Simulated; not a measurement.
# Molecular dynamics, with input and output: C2H7NSSi (part 1 of 4)

- system: C2H7NSSi
- method: RKS PBE0-D4/STO-3G

It belongs to a series of runs on one base structure; here: dynamics from the start.

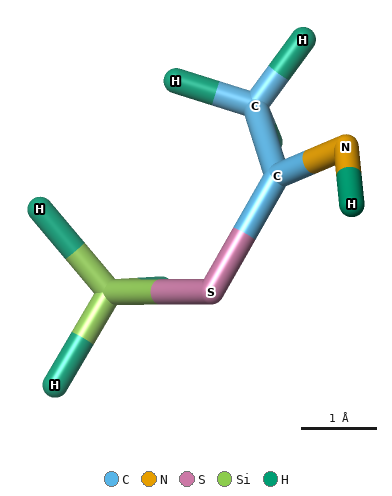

**Figure 1.** The input geometry (stick view, seen at a tilt). Bond lengths as drawn: C–C 1.53 Å, C–H 1.10 Å, C–N 1.31 Å, C–S 1.79 Å, H–N 1.07 Å, H–Si 1.44 to 1.45 Å and S–Si 2.13 Å.

### Input
```yaml
crystal:
  periodic: [false, false, false]
  atoms:
    - { symbol: C, position_ang: [-0.707328, 1.11614, -0.388187] }
    - { symbol: C, position_ang: [-0.979653, -0.376719, -0.618924] }
    - { symbol: "N", position_ang: [-2.052011, -0.678017, -1.313032] }
    - { symbol: S, position_ang: [0.12702, -1.61215, 0.041134] }
    - { symbol: Si, position_ang: [1.655482, -0.479735, 1.002781] }
    - { symbol: H, position_ang: [-0.701931, 1.361606, 0.683649] }
    - { symbol: H, position_ang: [-1.502783, 1.691928, -0.876588] }
    - { symbol: H, position_ang: [0.259701, 1.419138, -0.814963] }
    - { symbol: H, position_ang: [-2.086114, -1.747606, -1.375928] }
    - { symbol: H, position_ang: [2.364504, 0.367602, 0.07135] }
    - { symbol: H, position_ang: [1.131789, 0.336736, 2.07381] }
    - { symbol: H, position_ang: [2.568324, -1.454223, 1.548898] }
basis:
  gaussian: { orbitals: STO-3G }
hamiltonian:
  xc: pbe0
  dispersion: d4
md:
  timestep: 1.0
  n_steps: 206
  ensemble: nvt_langevin
  temperature: 300.0
  initial_velocities: maxwell_boltzmann
  seed: 404996
  friction: 0.02
scf:
  lower_state_search: "off"
```

Run as:
```bash
dft run input.yaml --threads 1 --pin off --max-ram 2048MiB --backend cpu --events-out ev --progress --plain --runs-dir out
```

### What the program printed
```
Engine: dft, aarch64-unknown-linux-gnu
Functional definition: PBE0
  parameter a = 0.25
  parameter kappa = 0.804
  parameter beta = 0.06672455060314922
  exchange = (1 - a)*pbe_x(kappa = kappa, mu = beta*pi^2/3) + a*exact_x
  correlation = pbe_c(beta = beta)
these checks for a lower state are left out or cut short: stability, starts, cluster_reference, orbital_swaps, neighbouring_geometries, increment
562 factors; integrals over basis functions are off by at most 1.4e-5 eV
mean field evaluation 1: about -22120.6134 eV, gradient 3.1e1 eV
mean field evaluation 2: about -22112.5355 eV, gradient 6.3e1 eV
mean field evaluation 4: about -22123.7999 eV, gradient 1.6e0 eV
mean field evaluation 8: about -22123.7601 eV, gradient 1.1e-1 eV
mean field evaluation 16: about -22123.7601 eV, gradient 1.9e-6 eV
mean field -22123.76011926 eV, -813.0331883596 hartree, gradient 1.9e-6 eV, S^2 0.000000; 0 other end points of the search recorded, 0 dependent functions left out
the calculation of the forces begins
reference -22123.76013688 eV, -813.0331890072 hartree; 28, 28 occupied and 12, 12 virtual orbitals, 562 factors
md step     0: t =     0.00 fs  T =   275.0 K  F+E_penalty+E_count = -22124.01812902 eV  E_kin = 0.426558 eV  (14 SCF iters)
these checks for a lower state are left out or cut short: stability, starts, cluster_reference, orbital_swaps, neighbouring_geometries, increment
562 factors; integrals over basis functions are off by at most 1.4e-5 eV
mean field -22123.72126931 eV, -813.0317606503 hartree, gradient 2.0e-6 eV, S^2 0.000000; 0 other end points of the search recorded, 0 dependent functions left out
the calculation of the forces begins
reference -22123.72128691 eV, -813.0317612971 hartree; 28, 28 occupied and 12, 12 virtual orbitals, 562 factors
md step     1: t =     1.00 fs  T =   246.3 K  F+E_penalty+E_count = -22123.97920854 eV  E_kin = 0.382098 eV  (19 SCF iters, 3 dispersion substeps)
[... from here on the SCF iterations and repeated set-up lines of each step are left out, up to the last step ...]
md step     2: t =     2.00 fs  T =   180.7 K  F+E_penalty+E_count = -22123.90409668 eV  E_kin = 0.280260 eV  (19 SCF iters, 3 dispersion substeps)
md step     3: t =     3.00 fs  T =   169.3 K  F+E_penalty+E_count = -22123.86796925 eV  E_kin = 0.262549 eV  (18 SCF iters, 3 dispersion substeps)
md step     4: t =     4.00 fs  T =   166.1 K  F+E_penalty+E_count = -22123.87772421 eV  E_kin = 0.257653 eV  (19 SCF iters, 3 dispersion substeps)
md step     5: t =     5.00 fs  T =   185.2 K  F+E_penalty+E_count = -22123.88526771 eV  E_kin = 0.287271 eV  (19 SCF iters, 3 dispersion substeps)
md step     6: t =     6.00 fs  T =   158.9 K  F+E_penalty+E_count = -22123.86381293 eV  E_kin = 0.246497 eV  (19 SCF iters, 3 dispersion substeps)
md step     7: t =     7.00 fs  T =   142.2 K  F+E_penalty+E_count = -22123.82900016 eV  E_kin = 0.220626 eV  (19 SCF iters, 3 dispersion substeps)
md step     8: t =     8.00 fs  T =   122.7 K  F+E_penalty+E_count = -22123.78870903 eV  E_kin = 0.190322 eV  (19 SCF iters, 3 dispersion substeps)
md step     9: t =     9.00 fs  T =   118.2 K  F+E_penalty+E_count = -22123.75968682 eV  E_kin = 0.183399 eV  (19 SCF iters, 3 dispersion substeps)
md step    10: t =    10.00 fs  T =   125.3 K  F+E_penalty+E_count = -22123.76106848 eV  E_kin = 0.194420 eV  (19 SCF iters, 3 dispersion substeps)
md step    11: t =    11.00 fs  T =   130.2 K  F+E_penalty+E_count = -22123.79255013 eV  E_kin = 0.201951 eV  (19 SCF iters, 3 dispersion substeps)
md step    12: t =    12.00 fs  T =   155.5 K  F+E_penalty+E_count = -22123.82940931 eV  E_kin = 0.241269 eV  (19 SCF iters, 3 dispersion substeps)
md step    13: t =    13.00 fs  T =   177.6 K  F+E_penalty+E_count = -22123.83810556 eV  E_kin = 0.275448 eV  (19 SCF iters, 3 dispersion substeps)
md step    14: t =    14.00 fs  T =   176.6 K  F+E_penalty+E_count = -22123.83004389 eV  E_kin = 0.274004 eV  (19 SCF iters, 3 dispersion substeps)
md step    15: t =    15.00 fs  T =   167.8 K  F+E_penalty+E_count = -22123.83466591 eV  E_kin = 0.260327 eV  (19 SCF iters, 3 dispersion substeps)
md step    16: t =    16.00 fs  T =   189.3 K  F+E_penalty+E_count = -22123.84900481 eV  E_kin = 0.293625 eV  (19 SCF iters, 3 dispersion substeps)
md step    17: t =    17.00 fs  T =   227.9 K  F+E_penalty+E_count = -22123.84692611 eV  E_kin = 0.353494 eV  (19 SCF iters, 3 dispersion substeps)
md step    18: t =    18.00 fs  T =   202.6 K  F+E_penalty+E_count = -22123.82404037 eV  E_kin = 0.314202 eV  (19 SCF iters, 3 dispersion substeps)
md step    19: t =    19.00 fs  T =   165.8 K  F+E_penalty+E_count = -22123.79652912 eV  E_kin = 0.257118 eV  (19 SCF iters, 3 dispersion substeps)
md step    20: t =    20.00 fs  T =   143.0 K  F+E_penalty+E_count = -22123.78570652 eV  E_kin = 0.221877 eV  (19 SCF iters, 3 dispersion substeps)
md step    21: t =    21.00 fs  T =   160.6 K  F+E_penalty+E_count = -22123.78515056 eV  E_kin = 0.249164 eV  (19 SCF iters, 3 dispersion substeps)
md step    22: t =    22.00 fs  T =   155.2 K  F+E_penalty+E_count = -22123.78130544 eV  E_kin = 0.240802 eV  (19 SCF iters, 3 dispersion substeps)
md step    23: t =    23.00 fs  T =   174.9 K  F+E_penalty+E_count = -22123.78678800 eV  E_kin = 0.271277 eV  (19 SCF iters, 3 dispersion substeps)
md step    24: t =    24.00 fs  T =   209.2 K  F+E_penalty+E_count = -22123.79452851 eV  E_kin = 0.324529 eV  (19 SCF iters, 3 dispersion substeps)
md step    25: t =    25.00 fs  T =   186.7 K  F+E_penalty+E_count = -22123.77896020 eV  E_kin = 0.289563 eV  (19 SCF iters, 3 dispersion substeps)
md step    26: t =    26.00 fs  T =   150.8 K  F+E_penalty+E_count = -22123.75400310 eV  E_kin = 0.233920 eV  (19 SCF iters, 3 dispersion substeps)
md step    27: t =    27.00 fs  T =   140.8 K  F+E_penalty+E_count = -22123.74193784 eV  E_kin = 0.218472 eV  (19 SCF iters, 3 dispersion substeps)
md step    28: t =    28.00 fs  T =   168.3 K  F+E_penalty+E_count = -22123.75325978 eV  E_kin = 0.261093 eV  (19 SCF iters, 3 dispersion substeps)
md step    29: t =    29.00 fs  T =   213.8 K  F+E_penalty+E_count = -22123.78063544 eV  E_kin = 0.331674 eV  (19 SCF iters, 3 dispersion substeps)
md step    30: t =    30.00 fs  T =   203.4 K  F+E_penalty+E_count = -22123.78949797 eV  E_kin = 0.315484 eV  (19 SCF iters, 3 dispersion substeps)
md step    31: t =    31.00 fs  T =   190.3 K  F+E_penalty+E_count = -22123.77660223 eV  E_kin = 0.295157 eV  (19 SCF iters, 3 dispersion substeps)
md step    32: t =    32.00 fs  T =   178.4 K  F+E_penalty+E_count = -22123.78264429 eV  E_kin = 0.276664 eV  (19 SCF iters, 3 dispersion substeps)
md step    33: t =    33.00 fs  T =   197.4 K  F+E_penalty+E_count = -22123.81068886 eV  E_kin = 0.306248 eV  (19 SCF iters, 3 dispersion substeps)
md step    34: t =    34.00 fs  T =   191.8 K  F+E_penalty+E_count = -22123.83497957 eV  E_kin = 0.297511 eV  (19 SCF iters, 3 dispersion substeps)
md step    35: t =    35.00 fs  T =   198.5 K  F+E_penalty+E_count = -22123.83612905 eV  E_kin = 0.307926 eV  (19 SCF iters, 3 dispersion substeps)
md step    36: t =    36.00 fs  T =   216.6 K  F+E_penalty+E_count = -22123.82275330 eV  E_kin = 0.335919 eV  (19 SCF iters, 3 dispersion substeps)
md step    37: t =    37.00 fs  T =   215.2 K  F+E_penalty+E_count = -22123.81184186 eV  E_kin = 0.333812 eV  (19 SCF iters, 3 dispersion substeps)
md step    38: t =    38.00 fs  T =   230.7 K  F+E_penalty+E_count = -22123.80482628 eV  E_kin = 0.357781 eV  (19 SCF iters, 3 dispersion substeps)
md step    39: t =    39.00 fs  T =   182.4 K  F+E_penalty+E_count = -22123.78051542 eV  E_kin = 0.283000 eV  (19 SCF iters, 3 dispersion substeps)
md step    40: t =    40.00 fs  T =   151.8 K  F+E_penalty+E_count = -22123.76412126 eV  E_kin = 0.235509 eV  (19 SCF iters, 3 dispersion substeps)
md step    41: t =    41.00 fs  T =   165.2 K  F+E_penalty+E_count = -22123.78465489 eV  E_kin = 0.256179 eV  (19 SCF iters, 3 dispersion substeps)
md step    42: t =    42.00 fs  T =   184.9 K  F+E_penalty+E_count = -22123.81397483 eV  E_kin = 0.286802 eV  (19 SCF iters, 3 dispersion substeps)
md step    43: t =    43.00 fs  T =   201.8 K  F+E_penalty+E_count = -22123.81082404 eV  E_kin = 0.313037 eV  (19 SCF iters, 3 dispersion substeps)
md step    44: t =    44.00 fs  T =   211.8 K  F+E_penalty+E_count = -22123.76316169 eV  E_kin = 0.328556 eV  (19 SCF iters, 3 dispersion substeps)
md step    45: t =    45.00 fs  T =   170.3 K  F+E_penalty+E_count = -22123.70000038 eV  E_kin = 0.264085 eV  (19 SCF iters, 3 dispersion substeps)
md step    46: t =    46.00 fs  T =   167.0 K  F+E_penalty+E_count = -22123.68699570 eV  E_kin = 0.259026 eV  (19 SCF iters, 3 dispersion substeps)
md step    47: t =    47.00 fs  T =   208.1 K  F+E_penalty+E_count = -22123.72566755 eV  E_kin = 0.322765 eV  (19 SCF iters, 3 dispersion substeps)
md step    48: t =    48.00 fs  T =   211.1 K  F+E_penalty+E_count = -22123.73738656 eV  E_kin = 0.327460 eV  (19 SCF iters, 3 dispersion substeps)
md step    49: t =    49.00 fs  T =   187.1 K  F+E_penalty+E_count = -22123.71342149 eV  E_kin = 0.290190 eV  (19 SCF iters, 3 dispersion substeps)
md step    50: t =    50.00 fs  T =   190.7 K  F+E_penalty+E_count = -22123.70250441 eV  E_kin = 0.295759 eV  (19 SCF iters, 3 dispersion substeps)
md step    51: t =    51.00 fs  T =   199.5 K  F+E_penalty+E_count = -22123.70960111 eV  E_kin = 0.309429 eV  (19 SCF iters, 3 dispersion substeps)
md step    52: t =    52.00 fs  T =   250.2 K  F+E_penalty+E_count = -22123.72997563 eV  E_kin = 0.388133 eV  (19 SCF iters, 3 dispersion substeps)
md step    53: t =    53.00 fs  T =   225.8 K  F+E_penalty+E_count = -22123.74512909 eV  E_kin = 0.350312 eV  (19 SCF iters, 3 dispersion substeps)
md step    54: t =    54.00 fs  T =   212.5 K  F+E_penalty+E_count = -22123.75030197 eV  E_kin = 0.329689 eV  (19 SCF iters, 3 dispersion substeps)
md step    55: t =    55.00 fs  T =   211.0 K  F+E_penalty+E_count = -22123.76624223 eV  E_kin = 0.327301 eV  (19 SCF iters, 3 dispersion substeps)
md step    56: t =    56.00 fs  T =   217.1 K  F+E_penalty+E_count = -22123.79864519 eV  E_kin = 0.336812 eV  (19 SCF iters, 3 dispersion substeps)
md step    57: t =    57.00 fs  T =   235.1 K  F+E_penalty+E_count = -22123.81246683 eV  E_kin = 0.364616 eV  (19 SCF iters, 3 dispersion substeps)
md step    58: t =    58.00 fs  T =   208.1 K  F+E_penalty+E_count = -22123.78361127 eV  E_kin = 0.322720 eV  (19 SCF iters, 3 dispersion substeps)
md step    59: t =    59.00 fs  T =   192.5 K  F+E_penalty+E_count = -22123.75015743 eV  E_kin = 0.298586 eV  (19 SCF iters, 3 dispersion substeps)
md step    60: t =    60.00 fs  T =   209.2 K  F+E_penalty+E_count = -22123.73219460 eV  E_kin = 0.324560 eV  (19 SCF iters, 3 dispersion substeps)
md step    61: t =    61.00 fs  T =   211.2 K  F+E_penalty+E_count = -22123.72578354 eV  E_kin = 0.327568 eV  (19 SCF iters, 3 dispersion substeps)
md step    62: t =    62.00 fs  T =   191.6 K  F+E_penalty+E_count = -22123.71377304 eV  E_kin = 0.297152 eV  (19 SCF iters, 3 dispersion substeps)
md step    63: t =    63.00 fs  T =   191.4 K  F+E_penalty+E_count = -22123.69140763 eV  E_kin = 0.296961 eV  (19 SCF iters, 3 dispersion substeps)
md step    64: t =    64.00 fs  T =   194.3 K  F+E_penalty+E_count = -22123.67102682 eV  E_kin = 0.301398 eV  (19 SCF iters, 3 dispersion substeps)
md step    65: t =    65.00 fs  T =   218.4 K  F+E_penalty+E_count = -22123.68949867 eV  E_kin = 0.338737 eV  (19 SCF iters, 3 dispersion substeps)
md step    66: t =    66.00 fs  T =   231.8 K  F+E_penalty+E_count = -22123.73303376 eV  E_kin = 0.359615 eV  (19 SCF iters, 3 dispersion substeps)
md step    67: t =    67.00 fs  T =   241.5 K  F+E_penalty+E_count = -22123.74118276 eV  E_kin = 0.374615 eV  (19 SCF iters, 3 dispersion substeps)
md step    68: t =    68.00 fs  T =   201.5 K  F+E_penalty+E_count = -22123.72870554 eV  E_kin = 0.312527 eV  (19 SCF iters, 3 dispersion substeps)
md step    69: t =    69.00 fs  T =   204.3 K  F+E_penalty+E_count = -22123.73375818 eV  E_kin = 0.316836 eV  (19 SCF iters, 3 dispersion substeps)
md step    70: t =    70.00 fs  T =   251.1 K  F+E_penalty+E_count = -22123.74736443 eV  E_kin = 0.389428 eV  (19 SCF iters, 3 dispersion substeps)
md step    71: t =    71.00 fs  T =   249.1 K  F+E_penalty+E_count = -22123.73690805 eV  E_kin = 0.386374 eV  (19 SCF iters, 3 dispersion substeps)
md step    72: t =    72.00 fs  T =   221.6 K  F+E_penalty+E_count = -22123.71177605 eV  E_kin = 0.343687 eV  (19 SCF iters, 3 dispersion substeps)
md step    73: t =    73.00 fs  T =   214.8 K  F+E_penalty+E_count = -22123.71533298 eV  E_kin = 0.333174 eV  (19 SCF iters, 3 dispersion substeps)
md step    74: t =    74.00 fs  T =   232.2 K  F+E_penalty+E_count = -22123.75154275 eV  E_kin = 0.360185 eV  (19 SCF iters, 3 dispersion substeps)
md step    75: t =    75.00 fs  T =   249.3 K  F+E_penalty+E_count = -22123.77757717 eV  E_kin = 0.386731 eV  (19 SCF iters, 3 dispersion substeps)
md step    76: t =    76.00 fs  T =   198.1 K  F+E_penalty+E_count = -22123.76537830 eV  E_kin = 0.307214 eV  (19 SCF iters, 3 dispersion substeps)
md step    77: t =    77.00 fs  T =   177.1 K  F+E_penalty+E_count = -22123.75775910 eV  E_kin = 0.274740 eV  (19 SCF iters, 3 dispersion substeps)
md step    78: t =    78.00 fs  T =   180.7 K  F+E_penalty+E_count = -22123.77858492 eV  E_kin = 0.280337 eV  (19 SCF iters, 3 dispersion substeps)
md step    79: t =    79.00 fs  T =   188.6 K  F+E_penalty+E_count = -22123.79261051 eV  E_kin = 0.292573 eV  (19 SCF iters, 3 dispersion substeps)
md step    80: t =    80.00 fs  T =   189.5 K  F+E_penalty+E_count = -22123.78009240 eV  E_kin = 0.293926 eV  (19 SCF iters, 3 dispersion substeps)
md step    81: t =    81.00 fs  T =   182.8 K  F+E_penalty+E_count = -22123.74762363 eV  E_kin = 0.283549 eV  (20 SCF iters, 3 dispersion substeps)
md step    82: t =    82.00 fs  T =   174.9 K  F+E_penalty+E_count = -22123.71735603 eV  E_kin = 0.271290 eV  (20 SCF iters, 3 dispersion substeps)
md step    83: t =    83.00 fs  T =   177.0 K  F+E_penalty+E_count = -22123.71391459 eV  E_kin = 0.274518 eV  (19 SCF iters, 3 dispersion substeps)
md step    84: t =    84.00 fs  T =   182.9 K  F+E_penalty+E_count = -22123.73198149 eV  E_kin = 0.283761 eV  (19 SCF iters, 3 dispersion substeps)
md step    85: t =    85.00 fs  T =   196.4 K  F+E_penalty+E_count = -22123.74656673 eV  E_kin = 0.304593 eV  (19 SCF iters, 3 dispersion substeps)
md step    86: t =    86.00 fs  T =   201.0 K  F+E_penalty+E_count = -22123.74761061 eV  E_kin = 0.311759 eV  (19 SCF iters, 3 dispersion substeps)
md step    87: t =    87.00 fs  T =   204.4 K  F+E_penalty+E_count = -22123.75486368 eV  E_kin = 0.317001 eV  (19 SCF iters, 3 dispersion substeps)
md step    88: t =    88.00 fs  T =   226.2 K  F+E_penalty+E_count = -22123.77410632 eV  E_kin = 0.350858 eV  (19 SCF iters, 3 dispersion substeps)
md step    89: t =    89.00 fs  T =   231.4 K  F+E_penalty+E_count = -22123.79867461 eV  E_kin = 0.358905 eV  (19 SCF iters, 3 dispersion substeps)
md step    90: t =    90.00 fs  T =   242.9 K  F+E_penalty+E_count = -22123.82390932 eV  E_kin = 0.376827 eV  (19 SCF iters, 3 dispersion substeps)
md step    91: t =    91.00 fs  T =   253.9 K  F+E_penalty+E_count = -22123.83025848 eV  E_kin = 0.393807 eV  (19 SCF iters, 3 dispersion substeps)
md step    92: t =    92.00 fs  T =   243.8 K  F+E_penalty+E_count = -22123.80780844 eV  E_kin = 0.378131 eV  (19 SCF iters, 3 dispersion substeps)
md step    93: t =    93.00 fs  T =   222.5 K  F+E_penalty+E_count = -22123.77433275 eV  E_kin = 0.345175 eV  (19 SCF iters, 3 dispersion substeps)
md step    94: t =    94.00 fs  T =   223.3 K  F+E_penalty+E_count = -22123.75817863 eV  E_kin = 0.346359 eV  (19 SCF iters, 3 dispersion substeps)
md step    95: t =    95.00 fs  T =   240.2 K  F+E_penalty+E_count = -22123.74423858 eV  E_kin = 0.372530 eV  (19 SCF iters, 3 dispersion substeps)
md step    96: t =    96.00 fs  T =   236.9 K  F+E_penalty+E_count = -22123.72284866 eV  E_kin = 0.367481 eV  (19 SCF iters, 3 dispersion substeps)
md step    97: t =    97.00 fs  T =   194.1 K  F+E_penalty+E_count = -22123.70156332 eV  E_kin = 0.301019 eV  (19 SCF iters, 3 dispersion substeps)
md step    98: t =    98.00 fs  T =   190.0 K  F+E_penalty+E_count = -22123.69558765 eV  E_kin = 0.294768 eV  (19 SCF iters, 3 dispersion substeps)
md step    99: t =    99.00 fs  T =   224.0 K  F+E_penalty+E_count = -22123.68354127 eV  E_kin = 0.347410 eV  (19 SCF iters, 3 dispersion substeps)
md step   100: t =   100.00 fs  T =   190.6 K  F+E_penalty+E_count = -22123.63479934 eV  E_kin = 0.295700 eV  (19 SCF iters, 3 dispersion substeps)
md step   101: t =   101.00 fs  T =   188.1 K  F+E_penalty+E_count = -22123.58592316 eV  E_kin = 0.291796 eV  (19 SCF iters, 3 dispersion substeps)
md step   102: t =   102.00 fs  T =   187.4 K  F+E_penalty+E_count = -22123.56173776 eV  E_kin = 0.290663 eV  (19 SCF iters, 3 dispersion substeps)
md step   103: t =   103.00 fs  T =   194.3 K  F+E_penalty+E_count = -22123.55366751 eV  E_kin = 0.301391 eV  (19 SCF iters, 3 dispersion substeps)
md step   104: t =   104.00 fs  T =   185.1 K  F+E_penalty+E_count = -22123.57259996 eV  E_kin = 0.287134 eV  (19 SCF iters, 3 dispersion substeps)
md step   105: t =   105.00 fs  T =   205.8 K  F+E_penalty+E_count = -22123.60568608 eV  E_kin = 0.319189 eV  (19 SCF iters, 3 dispersion substeps)
md step   106: t =   106.00 fs  T =   226.7 K  F+E_penalty+E_count = -22123.62266765 eV  E_kin = 0.351667 eV  (19 SCF iters, 3 dispersion substeps)
md step   107: t =   107.00 fs  T =   222.3 K  F+E_penalty+E_count = -22123.62791195 eV  E_kin = 0.344748 eV  (19 SCF iters, 3 dispersion substeps)
md step   108: t =   108.00 fs  T =   245.7 K  F+E_penalty+E_count = -22123.65315941 eV  E_kin = 0.381076 eV  (19 SCF iters, 3 dispersion substeps)
md step   109: t =   109.00 fs  T =   249.0 K  F+E_penalty+E_count = -22123.69306736 eV  E_kin = 0.386266 eV  (19 SCF iters, 3 dispersion substeps)
```

Time and hardware: the PBE0-D4/STO-3G dynamics run behind this (12 atoms in its input) took 5.9 min (wall time) on one thread of Arm Neoverse V2, with a peak memory of 0.093 GiB. The host was shared, and the program was a development build.
